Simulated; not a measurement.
# Layer-resolved density of states of N/W(100)

The density of states of N/W(100), projected onto the atoms of each layer (PBE, 6 × 6 k-points in the plane). Symbols along the top name the layers, the dashed line is the Fermi level. The brightest or darkest 1 % of values share one colour.

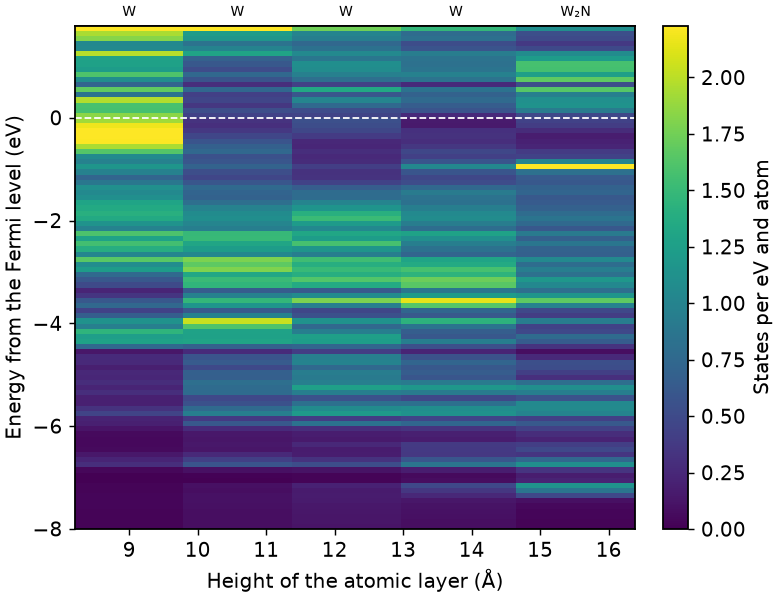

Within 1 eV of the Fermi level the W layer at 9.0 Å has the most states, 1.62 per eV and atom, and the W layers at 10.6 and 13.8 Å the fewest, 0.52. There is one N atom to 20.0 Å² of surface. N sits on the upper face alone, in hollows; whether it would rather sit elsewhere isn't told here. The lower face is bare. Only some of the empty bands were computed, so the map stops below the last of them and may lack states near its top. Spin–orbit coupling is left out.

Run time: 5.9 min on 4 threads of Arm Neoverse V1, shared host (relaxation of atoms and DOS, PBE, W10N, 22 atoms, k-mesh 6×6×1, cutoff 420 eV).
